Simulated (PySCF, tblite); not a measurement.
# C₅H₁₂Si: bond homolysis, EPR parameters, part 2 of 4

tblite 0.8.0 and PySCF 2.14.0. Atoms count from 0. Earlier steps stand in the parts before.

### Step 8. Optimising the geometry at PBE0-D3(BJ)/def2-SVP

This step treats C₅H₁₁Si radical, labelled `[CH2][Si]1(C)CCC1` (the label fixes atoms and charge, not where charge and spin sit).

Job settings and geometry (Å):

```
{"job": {"xc": "PBE0", "basis": "def2-SVP", "d3": "d3bj", "grid": 1, "kind": "geom"}, "charge": 0, "multiplicity": 2}
C     -1.120776    -1.241778    -1.384640
Si    -0.398128    -0.235896    -0.041325
C     -1.615070     0.124424     1.373761
C      0.692222     1.282390    -0.546463
C      1.925389     0.702833     0.163159
C      1.394304    -0.693184     0.524143
H     -0.552661    -1.567092    -2.237948
H     -2.148119    -1.557713    -1.379065
H     -2.475778     0.675786     1.009529
H     -1.978809    -0.798660     1.812819
H     -1.154390     0.709972     2.163573
H      0.836635     1.377622    -1.618688
H      0.379654     2.249704    -0.162500
H      2.808901     0.671979    -0.473556
H      2.174967     1.276009     1.055184
H      1.848108    -1.475773    -0.077179
H      1.525073    -0.956910     1.570159
```

Standard output:

```text
step   0  E = -486.00049964  max force = 0.020707
step   1  E = -486.00557487  max force = 0.003484
step   2  E = -486.00602744  max force = 0.001963
step   3  E = -486.00641823  max force = 0.002030
step   4  E = -486.00578163  max force = 0.005932
step   5  E = -486.00696518  max force = 0.001682
step   6  E = -486.00699518  max force = 0.000400
step   7  E = -486.00699812  max force = 0.000416
optimisation converged
```

Run time: 2.9 min. Hardware: 1 thread of Arm Neoverse N1, shared host; peak memory 0.65 GiB.

Step by step: (the energy doesn't fall at every step)

| step | energy from step 0 (eV) | largest force component (eV/Å) |
| --- | --- | --- |
| 0 | 0.0000 | 1.0648 |
| 1 | -0.1381 | 0.1792 |
| 2 | -0.1504 | 0.1009 |
| 3 | -0.1611 | 0.1044 |
| 4 | -0.1437 | 0.3050 |
| 5 | -0.1759 | 0.0865 |
| 6 | -0.1768 | 0.0206 |
| 7 | -0.1768 | 0.0214 |

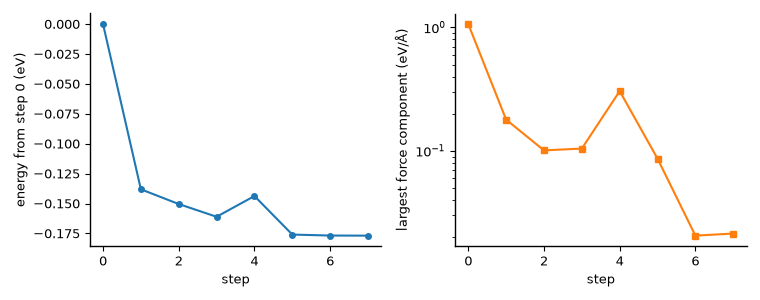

Energy and force, step by step.

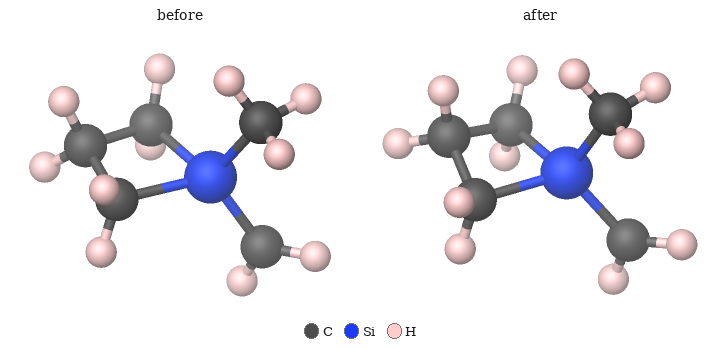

The geometry before (left) and after (right).

Distances of close pairs at the start and the end, largest changes first:

| bond | before (Å) | after (Å) | change (Å) |
| --- | --- | --- | --- |
| Si1–C3 | 1.936 | 1.905 | -0.032 |
| Si1–C5 | 1.934 | 1.903 | -0.031 |
| Si1–C2 | 1.901 | 1.878 | -0.023 |
| C0–Si1 | 1.827 | 1.850 | +0.022 |
| C0–H7 | 1.075 | 1.096 | +0.021 |
| C0–H6 | 1.076 | 1.096 | +0.021 |
| C2–H9 | 1.085 | 1.102 | +0.017 |
| C2–H8 | 1.085 | 1.102 | +0.016 |

The end geometry stands in the next job.

| at the end point | value |
| --- | --- |
| point group (found at 0.08 Å tolerance) | Cs |
| rotational constants (GHz, main isotopes) | 3.865, 2.337, 2.033 |
| dipole moment (D) | 0.46 |
| ⟨S²⟩ | 0.754 |

### Step 9. Single point (C5H11Si radical, [CH2][Si]1(C)CCC1): M06-2X/def2-TZVP

Geometry: PBE0-D3(BJ)/def2-SVP.

Job settings and geometry (Å):

```
{"job": {"kind": "sp", "xc": "M06-2X", "basis": "def2-TZVP", "grid": 3}, "charge": 0, "multiplicity": 2}
C     -1.296973    -1.211565    -1.307438
Si    -0.349595    -0.219701    -0.066506
C     -1.437823     0.189505     1.408062
C      0.712243     1.245232    -0.661698
C      1.826983     0.713416     0.276659
C      1.407274    -0.773883     0.412441
H     -0.840659    -1.572099    -2.236884
H     -2.352367    -1.482506    -1.188331
H     -2.319109     0.774446     1.100540
H     -1.794985    -0.728210     1.901641
H     -0.880868     0.780100     2.151479
H      0.991006     1.122244    -1.721209
H      0.395980     2.287589    -0.509072
H      2.855527     0.872017    -0.089984
H      1.762493     1.212808     1.257485
H      1.856461    -1.389404    -0.384201
H      1.615399    -1.257926     1.377962
```

Standard output:

```text
coarse grid: 59504 points
cycle   1  E = -486.5040118483  dE =  5.945e-01  |g| = 2.747e-01  |ddm| = 2.020e+00
cycle   2  E = -486.5216837970  dE = -1.767e-02  |g| = 2.225e-01  |ddm| = 4.860e-01
cycle   3  E = -486.5468010011  dE = -2.512e-02  |g| = 4.071e-02  |ddm| = 2.234e-01
cycle   4  E = -486.5477661950  dE = -9.652e-04  |g| = 1.830e-02  |ddm| = 5.460e-02
cycle   5  E = -486.5479742495  dE = -2.081e-04  |g| = 4.596e-03  |ddm| = 1.793e-02
cycle   6  E = -486.5480019273  dE = -2.768e-05  |g| = 1.899e-03  |ddm| = 9.395e-03
cycle   7  E = -486.5480060577  dE = -4.130e-06  |g| = 7.180e-04  |ddm| = 3.750e-03
final grid: 197664 points
cycle   8  E = -486.5486923661  dE = -1.154e-05  |g| = 1.636e-03  |ddm| = 1.649e-02
cycle   9  E = -486.5486927022  dE = -3.361e-07  |g| = 1.481e-03  |ddm| = 2.714e-03
cycle  10  E = -486.5486937987  dE = -1.097e-06  |g| = 1.934e-04  |ddm| = 1.190e-03
cycle  11  E = -486.5486938341  dE = -3.546e-08  |g| = 9.211e-05  |ddm| = 3.155e-04
cycle  12  E = -486.5486938431  dE = -8.960e-09  |g| = 4.588e-05  |ddm| = 1.686e-04
converged SCF energy = -486.5486938431
```

Wall time 2.2 min (1 thread of Arm Neoverse N1, shared host); peak memory 1.1 GiB.

### Step 10. Optimising the geometry with GFN2-xTB

This step treats C5H11Si radical, labelled `C[Si]1(C)[CH]CC1` (the label fixes atoms and charge, not where charge and spin sit).

Job settings and geometry (Å):

```
{"job": {"kind": "relax", "xc": "GFN2-xTB", "basis": "xTB"}, "charge": 0, "multiplicity": 2}
C     -1.332000    -1.122500    -1.424100
Si    -0.405100    -0.162100    -0.128700
C     -1.489100     0.218500     1.360200
C      0.702400     1.302500    -0.649600
C      1.784100     0.695400     0.327200
C      1.317700    -0.783100     0.401200
H     -2.196900    -0.514900    -1.802200
H     -0.694000    -1.357600    -2.271500
H     -1.744300    -2.063000    -1.011100
H     -2.371600     0.844900     1.053100
H     -1.913000    -0.698000     1.805800
H     -0.960600     0.768800     2.133000
H      0.404900     2.335700    -0.430500
H      2.834100     0.838100    -0.035600
H      1.708900     1.192700     1.308100
H      1.782900    -1.388100    -0.364900
H      1.506600    -1.279600     1.374200
```

Standard output:

```text
step      E/eV     max force
  0    -487.10482    2.620
  1    -487.29637    1.707
  2    -487.38551    0.799
  3    -487.42526    0.481
  4    -487.46614    0.499
  5    -487.48982    0.515
  6    -487.51478    0.446
  7    -487.53680    0.381
  8    -487.55801    0.407
  9    -487.57601    0.308
 10    -487.58864    0.285
 11    -487.59611    0.214
 12    -487.60101    0.179
 13    -487.60448    0.130
 14    -487.60712    0.125
 15    -487.60988    0.136
 16    -487.61378    0.222
 17    -487.61929    0.270
 18    -487.62438    0.242
 19    -487.62878    0.255
 20    -487.63221    0.171
 21    -487.63618    0.138
 22    -487.63871    0.154
 23    -487.64322    0.161
 24    -487.64708    0.148
 25    -487.65205    0.186
 26    -487.65723    0.215
 27    -487.66208    0.156
 28    -487.66548    0.138
 29    -487.66760    0.119
 30    -487.66906    0.091
 31    -487.67026    0.102
 32    -487.67115    0.071
 33    -487.67178    0.063
 34    -487.67231    0.059
 35    -487.67279    0.051
 36    -487.67356    0.080
 37    -487.67434    0.088
 38    -487.67512    0.090
 39    -487.67590    0.072
 40    -487.67696    0.074
 41    -487.67850    0.127
 42    -487.68049    0.149
 43    -487.68236    0.123
 44    -487.68381    0.098
 45    -487.68506    0.095
 46    -487.68644    0.125
 47    -487.68784    0.123
 48    -487.68874    0.069
 49    -487.68910    0.038
 50    -487.68927    0.034
 51    -487.68946    0.048
 52    -487.68970    0.059
 53    -487.68998    0.054
 54    -487.69026    0.043
 55    -487.69053    0.039
 56    -487.69080    0.037
 57    -487.69103    0.038
 58    -487.69126    0.039
 59    -487.69153    0.041
 60    -487.69189    0.050
 61    -487.69231    0.056
 62    -487.69272    0.055
 63    -487.69310    0.052
 64    -487.69349    0.058
 65    -487.69386    0.043
 66    -487.69411    0.024
 67    -487.69423    0.026
 68    -487.69429    0.021
 69    -487.69435    0.022
 70    -487.69442    0.025
 71    -487.69448    0.016
 72    -487.69452    0.019
 73    -487.69457    0.026
 74    -487.69466    0.028
 75    -487.69478    0.029
 76    -487.69492    0.028
 77    -487.69504    0.025
 78    -487.69515    0.030
 79    -487.69526    0.041
 80    -487.69542    0.041
 81    -487.69561    0.031
 82    -487.69576    0.025
 83    -487.69586    0.031
 84    -487.69595    0.029
 85    -487.69600    0.018
 86    -487.69603    0.010
```

The steps of the relaxation: (not every step is listed)

| step | energy from step 0 (eV) | largest force (eV/Å) |
| --- | --- | --- |
| 0 | 0.0000 | 2.6204 |
| 1 | -0.1916 | 1.7070 |
| 2 | -0.2807 | 0.7990 |
| 3 | -0.3204 | 0.4805 |
| 4 | -0.3613 | 0.4992 |
| 5 | -0.3850 | 0.5149 |
| 6 | -0.4100 | 0.4455 |
| 7 | -0.4320 | 0.3808 |
| 8 | -0.4532 | 0.4072 |
| 15 | -0.5051 | 0.1365 |
| 22 | -0.5339 | 0.1542 |
| 29 | -0.5628 | 0.1192 |
| 36 | -0.5687 | 0.0799 |
| 43 | -0.5775 | 0.1228 |
| 50 | -0.5845 | 0.0335 |
| 57 | -0.5862 | 0.0377 |
| 64 | -0.5887 | 0.0581 |
| 71 | -0.5897 | 0.0155 |
| 78 | -0.5903 | 0.0304 |
| 81 | -0.5908 | 0.0310 |
| 82 | -0.5909 | 0.0252 |
| 83 | -0.5910 | 0.0314 |
| 84 | -0.5911 | 0.0294 |
| 85 | -0.5912 | 0.0181 |
| 86 | -0.5912 | 0.0097 |

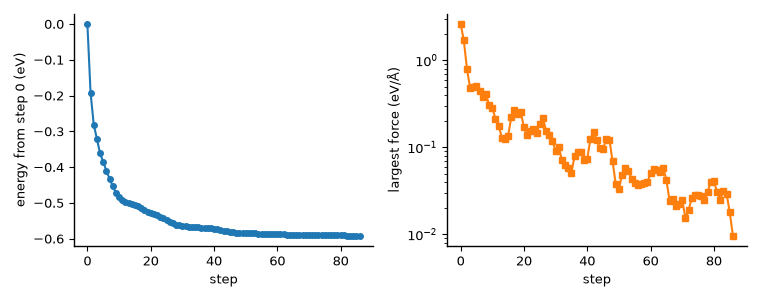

Energy and largest force along the relaxation.

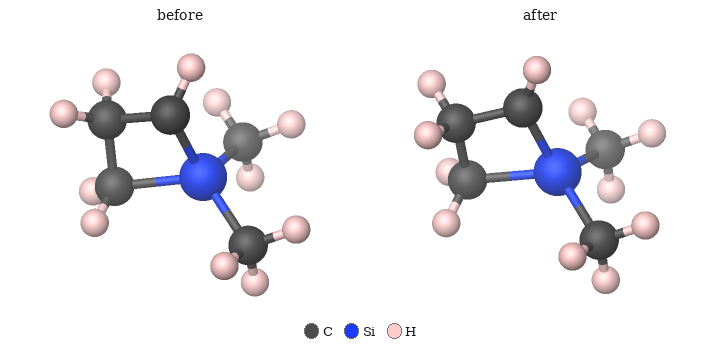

Before and after, at one scale.

Distances of close pairs at the start and the end, largest changes first:

| bond | before (Å) | after (Å) | change (Å) |
| --- | --- | --- | --- |
| C3–C4 | 1.579 | 1.487 | -0.092 |
| Si1–C3 | 1.909 | 1.859 | -0.050 |
| C0–Si1 | 1.860 | 1.908 | +0.048 |
| C2–H9 | 1.125 | 1.085 | -0.040 |
| C0–H6 | 1.123 | 1.085 | -0.037 |
| Si1–C2 | 1.881 | 1.908 | +0.027 |
| C4–H13 | 1.120 | 1.095 | -0.025 |
| C5–H16 | 1.109 | 1.086 | -0.022 |

The end geometry stands in the next job.

### Step 11. Harmonic vibrations with GFN2-xTB

Job settings and geometry (Å):

```
{"job": {"kind": "ir", "xc": "GFN2-xTB", "basis": "xTB"}, "charge": 0, "multiplicity": 2}
C     -1.262378    -0.998599    -1.432876
Si    -0.455270    -0.095047     0.040540
C     -1.740114     0.060228     1.442156
C      0.656937     1.352974    -0.308942
C      1.903875     0.683288     0.147493
C      1.308860    -0.680172     0.550209
H     -2.089056    -0.416242    -1.826771
H     -0.554712    -1.159746    -2.239370
H     -1.654480    -1.965427    -1.132588
H     -2.589025     0.651999     1.115209
H     -2.113708    -0.914371     1.740890
H     -1.318042     0.539611     2.319179
H      0.616351     2.360593    -0.687991
H      2.658453     0.610092    -0.643087
H      2.384320     1.208568     0.980005
H      1.726730    -1.503826    -0.021777
H      1.456395    -0.906453     1.602450
```

Standard output:

```text
mode    cm-1     km/mol
  1      84.7      0.00
  2      93.1      0.01
  3     107.4      0.01
  4     136.5      0.03
  5     172.6      2.55
  6     191.0      5.93
  7     204.4      6.14
  8     336.6     47.75
  9     488.7      8.20
 10     683.2      2.74
 11     691.8     20.61
 12     697.6     27.29
 13     745.2     44.95
 14     778.3      0.46
 15     795.7     15.20
 16     812.0     27.41
 17     839.0    161.63
 18     847.2    134.73
 19     884.3    134.64
 20     997.1     29.51
 21    1016.7      1.25
 22    1045.9      5.10
 23    1158.3      4.81
 24    1166.9      2.08
 25    1222.6      0.20
 26    1262.5      0.14
 27    1360.8      9.44
 28    1363.7      1.21
 29    1443.1      7.95
 30    1480.6      0.13
 31    1484.2      0.17
 32    1485.6      0.53
 33    1486.5      1.57
 34    1491.1      0.62
 35    2878.7     24.54
 36    2920.9     56.85
 37    3017.2     58.62
 38    3028.2     34.69
 39    3039.6      0.53
 40    3043.0     41.87
 41    3046.4      0.41
 42    3048.8     29.77
 43    3052.0     60.91
 44    3052.7     31.69
 45    3074.8     76.49
ZPE 372.380  H(298)-E 398.936  G(298)-E 283.755 kJ/mol  S 386.32 J/(mol K)
```

The strongest bands and the atoms that carry them (share of the mass-weighted mode):

| cm⁻¹ | km/mol | atoms |
| --- | --- | --- |
| 337 | 47.8 | H12 67 %, C3 25 % |
| 839 | 161.6 | H6 20 %, H9 19 %, Si1 13 % |
| 847 | 134.7 | Si1 17 % |
| 884 | 134.6 | Si1 27 %, H12 22 % |
| 2921 | 56.9 | H13 48 %, H14 47 % |
| 3017 | 58.6 | H15 46 %, H16 44 % |
| 3052 | 60.9 | H7 36 %, H9 20 %, H6 19 %, H11 12 % |
| 3075 | 76.5 | H12 92 % |

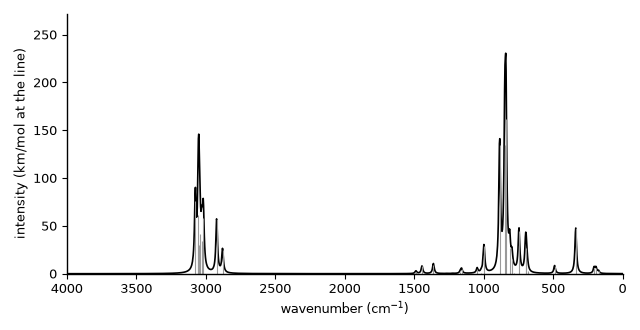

The infrared spectrum from these modes, unscaled. Lines are broadened to a width of 14 cm⁻¹ (Lorentzian).

### Step 12. Geometry optimisation at PBE0-D3(BJ)/def2-SVP

This step treats C5H11Si radical, labelled `C[Si]1(C)[CH]CC1` (the label fixes atoms and charge, not where charge and spin sit).

The job, as its differences from that of step 11:

```diff
@@ -1,2 +1,2 @@
-{"job": {"kind": "ir", "xc": "GFN2-xTB", "basis": "xTB"}, "charge": 0, "multiplicity": 2}
+{"job": {"xc": "PBE0", "basis": "def2-SVP", "d3": "d3bj", "grid": 1, "kind": "geom"}, "charge": 0, "multiplicity": 2}
 C     -1.262378    -0.998599    -1.432876
```

Standard output:

```text
step   0  E = -486.00942835  max force = 0.013156
step   1  E = -486.01308636  max force = 0.005133
step   2  E = -486.01309209  max force = 0.004749
step   3  E = -486.01325221  max force = 0.000189
step   4  E = -486.01325406  max force = 0.000118
optimisation converged
```

It took 1.7 min on 1 thread of Arm Neoverse N1, shared host; peak memory 0.59 GiB.

Relaxation path:

| step | energy from step 0 (eV) | largest force component (eV/Å) |
| --- | --- | --- |
| 0 | 0.0000 | 0.6765 |
| 1 | -0.0995 | 0.2639 |
| 2 | -0.0997 | 0.2442 |
| 3 | -0.1041 | 0.0097 |
| 4 | -0.1041 | 0.0061 |

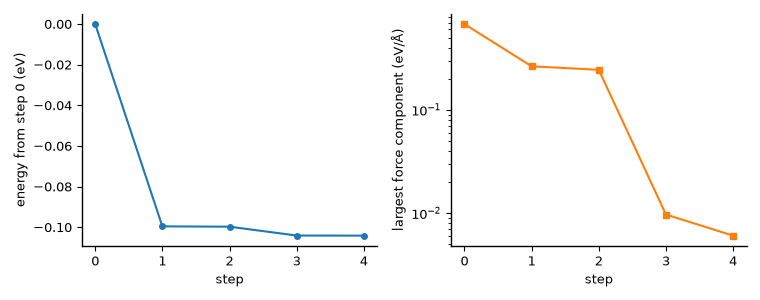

Energy and largest force along the relaxation.

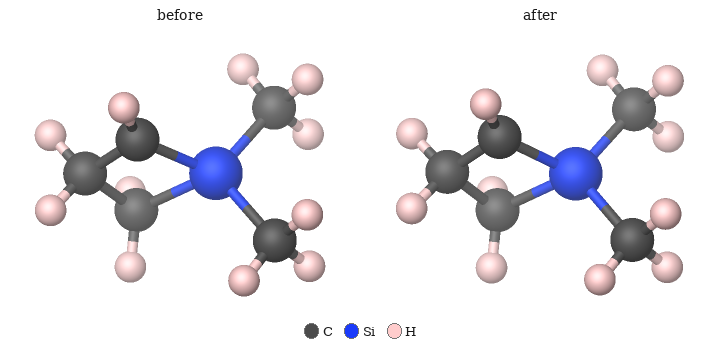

The geometry before (left) and after (right).

Close pairs (by a distance rule), those that changed most:

| bond | before (Å) | after (Å) | change (Å) |
| --- | --- | --- | --- |
| Si1–C2 | 1.908 | 1.881 | -0.026 |
| C0–Si1 | 1.908 | 1.881 | -0.026 |
| C3–C4 | 1.487 | 1.507 | +0.020 |
| C4–C5 | 1.541 | 1.560 | +0.019 |
| Si1–C5 | 1.927 | 1.910 | -0.018 |
| C3–H12 | 1.077 | 1.094 | +0.017 |
| C0–H6 | 1.085 | 1.102 | +0.017 |
| C2–H9 | 1.085 | 1.102 | +0.017 |

The end geometry stands in the next job.

| at the end point | value |
| --- | --- |
| point group (found at 0.08 Å tolerance) | Cs |
| rotational constants (GHz, main isotopes) | 3.889, 2.263, 1.973 |
| dipole moment (D) | 0.36 |
| ⟨S²⟩ | 0.755 |

### Step 13. Single point (C5H11Si radical, C[Si]1(C)[CH]CC1): M06-2X/def2-TZVP

Geometry: PBE0-D3(BJ)/def2-SVP.

Job settings and geometry (Å):

```
{"job": {"kind": "sp", "xc": "M06-2X", "basis": "def2-TZVP", "grid": 3}, "charge": 0, "multiplicity": 2}
C     -1.217663    -0.976060    -1.434358
Si    -0.443351    -0.111965     0.046563
C     -1.726075     0.038402     1.414624
C      0.606832     1.384478    -0.298402
C      1.861612     0.690238     0.164952
C      1.295240    -0.706605     0.566259
H     -2.059992    -0.387889    -1.832748
H     -0.484658    -1.112678    -2.243494
H     -1.605750    -1.967370    -1.148859
H     -2.588145     0.637252     1.079587
H     -2.101051    -0.955223     1.709434
H     -1.299124     0.523892     2.304970
H      0.565086     2.411008    -0.674770
H      2.634724     0.629320    -0.627107
H      2.355775     1.213586     1.007902
H      1.718839    -1.538119    -0.016987
H      1.426653    -0.944244     1.632705
```

Standard output:

```text
coarse grid: 59504 points
cycle   1  E = -486.5038767281  dE =  6.082e-01  |g| = 2.880e-01  |ddm| = 2.027e+00
cycle   2  E = -486.5249165533  dE = -2.104e-02  |g| = 2.284e-01  |ddm| = 5.187e-01
cycle   3  E = -486.5513566762  dE = -2.644e-02  |g| = 3.108e-02  |ddm| = 2.313e-01
cycle   4  E = -486.5521260447  dE = -7.694e-04  |g| = 1.342e-02  |ddm| = 5.521e-02
cycle   5  E = -486.5522413664  dE = -1.153e-04  |g| = 4.933e-03  |ddm| = 1.741e-02
cycle   6  E = -486.5522689186  dE = -2.755e-05  |g| = 1.723e-03  |ddm| = 1.042e-02
cycle   7  E = -486.5522718030  dE = -2.884e-06  |g| = 5.437e-04  |ddm| = 3.433e-03
final grid: 197664 points
cycle   8  E = -486.5531157398  dE = -1.261e-05  |g| = 1.625e-03  |ddm| = 1.698e-02
cycle   9  E = -486.5531161111  dE = -3.713e-07  |g| = 1.404e-03  |ddm| = 2.732e-03
cycle  10  E = -486.5531170576  dE = -9.466e-07  |g| = 1.592e-04  |ddm| = 1.098e-03
cycle  11  E = -486.5531170773  dE = -1.964e-08  |g| = 6.345e-05  |ddm| = 2.491e-04
cycle  12  E = -486.5531170805  dE = -3.262e-09  |g| = 2.604e-05  |ddm| = 1.118e-04
converged SCF energy = -486.5531170805
```

It took 2.2 min on 1 thread of Arm Neoverse N1, shared host; peak memory 1.1 GiB.

(Continued in part 3 of 4.)
